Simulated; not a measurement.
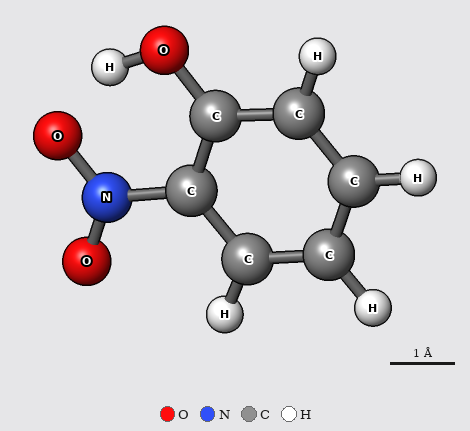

*The starting structure (ball-and-stick view, seen at a tilt).*

Bond lengths as drawn: C–C 1.39 to 1.43 Å, C–H 1.10 Å, C–N 1.45 Å, C–O 1.33 Å, H–O 1.01 Å and N–O 1.22 to 1.26 Å.

# C6H5NO3: geometry relaxation

C6H5NO3, SMILES O=[N+]([O-])c1ccccc1O, computed with RKS PBE-D4/def2-SVP.

### The input
```yaml
crystal:
  periodic: [false, false, false]
  atoms:
    - { symbol: O, position_ang: [2.33017509, 0.43564832, -0.2298354] }
    - { symbol: "N", position_ang: [1.54573903, -0.55162899, -0.23215033] }
    - { symbol: O, position_ang: [1.9327219, -1.7027654, -0.38558024] }
    - { symbol: C, position_ang: [0.13216323, -0.28530518, -0.04326385] }
    - { symbol: C, position_ang: [-0.75993107, -1.37679493, -0.04337302] }
    - { symbol: C, position_ang: [-2.12186175, -1.15705985, 0.13521022] }
    - { symbol: C, position_ang: [-2.59345024, 0.1641715, 0.31505201] }
    - { symbol: C, position_ang: [-1.71918824, 1.24842953, 0.31654367] }
    - { symbol: C, position_ang: [-0.32674034, 1.05737287, 0.13709183] }
    - { symbol: O, position_ang: [0.48285196, 2.111692, 0.14318536] }
    - { symbol: H, position_ang: [-0.33889876, -2.38089402, -0.18729941] }
    - { symbol: H, position_ang: [-2.82286735, -2.0036484, 0.13614709] }
    - { symbol: H, position_ang: [-3.67021872, 0.3435968, 0.45680085] }
    - { symbol: H, position_ang: [-2.07495051, 2.2792999, 0.45546315] }
    - { symbol: H, position_ang: [1.40645578, 1.72047585, -0.00102192] }
basis:
  gaussian: { orbitals: def2-SVP }
hamiltonian:
  xc: pbe
  dispersion: d4
relax:
  f_tol: 0.004
  max_steps: 150
```

Hardware: 4 threads of Intel Xeon @ 2.50GHz (Skylake/Cascade Lake), 189 GiB of memory available, shared host.

Launched with:
```bash
dft run input.yaml --threads 4 --pin off --max-ram 10240MiB --backend cpu --events-out ev --progress --plain --runs-dir out
```

### What the program printed
```
The last accepted step is kept in [file] (removed where the run ends without a failure and the disk answers)
Engine: dft, x86_64-unknown-linux-gnu
Functional definition: PBE
  parameter kappa = 0.804
  parameter beta = 0.06672455060314922
  exchange = pbe_x(kappa = kappa, mu = beta*pi^2/3)
  correlation = pbe_c(beta = beta)
1839 factors; their error is unknown
mean field evaluation 1: about -13893.5490 eV, gradient 7.7e1 eV
mean field evaluation 2: about -13837.4897 eV, gradient 1.6e2 eV
mean field evaluation 4: about -13906.1687 eV, gradient 1.7e1 eV
mean field evaluation 8: about -13906.7247 eV, gradient 9.9e-1 eV
mean field evaluation 16: about -13906.6053 eV, gradient 2.5e-2 eV
mean field -13906.60533151 eV, -511.0583196972 hartree, gradient 2.6e-5 eV, S^2 0.000000; 0 other end points of the search recorded, 0 dependent functions left out
the calculation of the forces begins
reference -13906.60536127 eV, -511.0583207911 hartree; 36, 36 occupied and 129, 129 virtual orbitals, 1839 factors
relax step   1: F+E_penalty+E_count = -13907.04975224 eV  Δ(F+E_penalty+E_count) = +0.000e0 eV  max|allowed force component| = 4.790e-3 eV/Å  Δτ_max = 0.0000 Å  (37 SCF iters, accepted)
these checks for a lower state are left out or cut short: starts, cluster_reference, orbital_swaps, neighbouring_geometries, increment
1839 factors; their error is unknown
mean field evaluation 32: about -13906.6053 eV, gradient 2.3e-5 eV
mean field -13906.60533271 eV, -511.0583197414 hartree, gradient 2.3e-5 eV, S^2 0.000000; 0 other end points of the search recorded, 0 dependent functions left out
the calculation of the forces begins
reference -13906.60536247 eV, -511.0583208353 hartree; 36, 36 occupied and 129, 129 virtual orbitals, 1839 factors
relax step   2: F+E_penalty+E_count = -13907.04975309 eV  Δ(F+E_penalty+E_count) = -8.495e-7 eV  max|allowed force component| = 2.508e-3 eV/Å  Δτ_max = 0.0001 Å  (37 SCF iters, accepted)
1839 factors; their error is unknown
mean field evaluation 64: about -13906.6053 eV, gradient 2.5e-5 eV
mean field -13906.60533271 eV, -511.0583197414 hartree, gradient 2.3e-5 eV, S^2 0.000000; 1 other end points of the search recorded, 0 dependent functions left out
the calculation of the forces begins
reference -13906.60536247 eV, -511.0583208353 hartree; 36, 36 occupied and 129, 129 virtual orbitals, 1839 factors
Total energy: -13907.04978286 eV, -511.0746529832 hartree
Atom 0 at     2.330272     0.435563    -0.229821 Å, force     0.001222    -0.000883     0.000102 eV/Å
Atom 1 at     1.545716    -0.551627    -0.232128 Å, force     0.000117    -0.000173    -0.000641 eV/Å
Atom 2 at     1.932619    -1.702740    -0.385682 Å, force     0.000017     0.000968     0.000173 eV/Å
Atom 3 at     0.132116    -0.285299    -0.043247 Å, force    -0.002508     0.000144     0.000510 eV/Å
Atom 4 at    -0.759914    -1.376815    -0.043357 Å, force     0.000313    -0.000580    -0.000015 eV/Å
Atom 5 at    -2.121846    -1.157081     0.135191 Å, force     0.000629    -0.000791     0.000010 eV/Å
Atom 6 at    -2.593463     0.164175     0.315066 Å, force    -0.000396     0.000960    -0.000063 eV/Å
Atom 7 at    -1.719204     1.248439     0.316536 Å, force    -0.001128     0.000109     0.000199 eV/Å
Atom 8 at    -0.326728     1.057383     0.137108 Å, force     0.001857    -0.000958    -0.000427 eV/Å
Atom 9 at     0.482822     2.111733     0.143188 Å, force    -0.000552     0.000610     0.000116 eV/Å
Atom 10 at    -0.338831    -2.380869    -0.187248 Å, force     0.000067     0.000436     0.000017 eV/Å
Atom 11 at    -2.822850    -2.003653     0.136148 Å, force    -0.000037     0.000228     0.000017 eV/Å
Atom 12 at    -3.670230     0.343588     0.456789 Å, force     0.000088    -0.000106     0.000013 eV/Å
Atom 13 at    -2.074929     2.279298     0.455426 Å, force     0.000276    -0.000199    -0.000048 eV/Å
Atom 14 at     1.406450     1.720494    -0.000998 Å, force     0.000035     0.000234     0.000038 eV/Å
Dipole moment:    -0.659022    -0.011596     0.075199 e Å
```

### Trajectory as extended XYZ (Å, eV, eV/Å), 2 frames, from step=1 to step=2
```
15
Properties=species:S:1:pos:R:3:forces:R:3 step=1 energy=-13907.04975
O     2.3302    0.4356   -0.2298    0.0031  -0.0020  -0.0005
N     1.5457   -0.5516   -0.2321   -0.0003  -0.0012   0.0002
O     1.9327   -1.7028   -0.3856   -0.0005   0.0034   0.0001
C     0.1322   -0.2853   -0.0433   -0.0048  -0.0010   0.0003
C    -0.7599   -1.3768   -0.0434    0.0014  -0.0014  -0.0002
C    -2.1219   -1.1571    0.1352    0.0011  -0.0021  -0.0005
C    -2.5934    0.1642    0.3151   -0.0014   0.0020   0.0005
C    -1.7192    1.2484    0.3165   -0.0021   0.0012   0.0002
C    -0.3267    1.0574    0.1371    0.0040  -0.0010  -0.0004
O     0.4829    2.1117    0.1432   -0.0024   0.0018   0.0004
H    -0.3389   -2.3809   -0.1873   -0.0001   0.0013   0.0002
H    -2.8229   -2.0036    0.1361    0.0003   0.0006   0.0001
H    -3.6702    0.3436    0.4568    0.0003  -0.0001  -0.0001
H    -2.0750    2.2793    0.4555    0.0007  -0.0010  -0.0002
H     1.4065    1.7205   -0.0010    0.0006  -0.0004  -0.0001
15
Properties=species:S:1:pos:R:3:forces:R:3 step=2 energy=-13907.04975
O     2.3303    0.4356   -0.2298    0.0012  -0.0009   0.0001
N     1.5457   -0.5516   -0.2321    0.0001  -0.0002  -0.0006
O     1.9326   -1.7027   -0.3857    0.0000   0.0010   0.0002
C     0.1321   -0.2853   -0.0432   -0.0025   0.0001   0.0005
C    -0.7599   -1.3768   -0.0434    0.0003  -0.0006   0.0000
C    -2.1218   -1.1571    0.1352    0.0006  -0.0008   0.0000
C    -2.5935    0.1642    0.3151   -0.0004   0.0010  -0.0001
C    -1.7192    1.2484    0.3165   -0.0011   0.0001   0.0002
C    -0.3267    1.0574    0.1371    0.0019  -0.0010  -0.0004
O     0.4828    2.1117    0.1432   -0.0006   0.0006   0.0001
H    -0.3388   -2.3809   -0.1872    0.0001   0.0004   0.0000
H    -2.8228   -2.0037    0.1361    0.0000   0.0002   0.0000
H    -3.6702    0.3436    0.4568    0.0001  -0.0001   0.0000
H    -2.0749    2.2793    0.4554    0.0003  -0.0002   0.0000
H     1.4064    1.7205   -0.0010    0.0000   0.0002   0.0000
```

### Key numbers

```json
{"quantity": "outcome", "value": "converged"}
{"quantity": "total energy", "value": "−13907.0498 eV"}
{"quantity": "mean-field energy", "value": "−13906.6054 eV"}
{"quantity": "SCF solution under orbital rotations", "value": "stable"}
{"quantity": "largest force (length of the vector) at the end", "value": "0.003 eV/Å"}
{"quantity": "wall time", "value": "30 s (CPU time 62 s)"}
{"quantity": "peak memory", "value": "0.26 GiB"}
```
